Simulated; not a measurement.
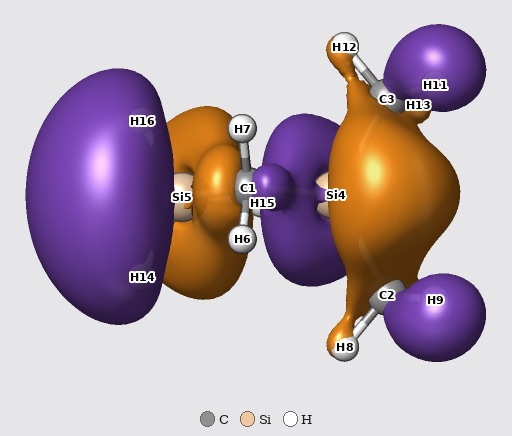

The picture shows: C$_{3}$H$_{11}$Si$_{2}$ (charge +1). The LUMO at ±0.06 Å⁻³ᐟ² (orange and purple are the two phases), seen across its widest extent.

Geometry: PBE0-D3(BJ)/def2-SVP.

Theory: isolated molecule in a Gaussian basis; Kohn-Sham density functional theory, functional PBE0.

```
atom    x (Å)    y (Å)    z (Å)
   C  -0.3796  -0.9154  -2.1934
   C   0.1737  -3.5460  -0.5020
   C  -2.5847  -1.9441  -0.1522
  Si  -0.8617  -2.0503  -0.7976
  Si   0.4009   0.1358  -0.8548
   H   0.3391  -1.3326  -2.9132
   H  -1.2159  -0.4294  -2.7159
   H   1.2306  -3.3719  -0.7515
   H  -0.1986  -4.3549  -1.1543
   H   0.0966  -3.8887   0.5406
   H  -3.2233  -2.5981  -0.7710
   H  -2.9869  -0.9224  -0.2164
   H  -2.6467  -2.2959   0.8883
   H   1.8724   0.0866  -0.7081
   H  -0.0604  -0.9120   0.3080
   H  -0.3165   1.3583  -0.4305
```

**What is the character of this orbital?**

By Hirshfeld shares it lies mainly on Si5 (about 35 %), Si4 (about 30 %) and H15 (about 10 %). Its energy is −5.57 eV.

Time and hardware: the run behind this (16 atoms in its input) needed 7.2 s (wall time) on 2 threads of Arm Neoverse V2. Command: `dft run input.yaml --threads 2 --pin off --max-ram 4350MiB --events-out events.jsonl --progress --plain --runs-dir runs`. The host was shared, and the program was a development build.
